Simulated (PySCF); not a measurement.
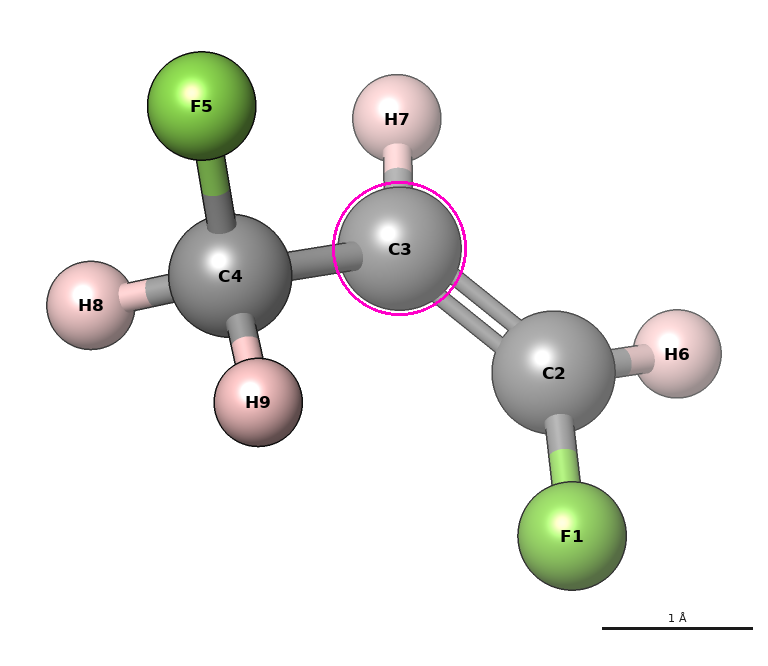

Orthographic view. Atoms fade into the background with distance from the viewer. Computed geometry: PBE0-D3(BJ)/def2-SVP optimisation. No frequency run is at hand to confirm it as a minimum.

### Name the neighbours of the circled atom.

The circled atom is C3; it is bonded to C2, C4, H7.

### Which two atoms are farthest apart in space?

F5 and H6, 4.38 Å.

### Of C4 and H9, which is nearer the viewer?

H9; the bond to C4 points away from the viewer, so it looks shorter than its 1.10 Å.

The PBE0-D3(BJ)/def2-SVP geometry optimisation behind this (9 atoms in its input) needed 24 s of wall time on one thread of Arm Neoverse V2, with a peak memory of 0.44 GiB. The host was shared, so the time is rough.
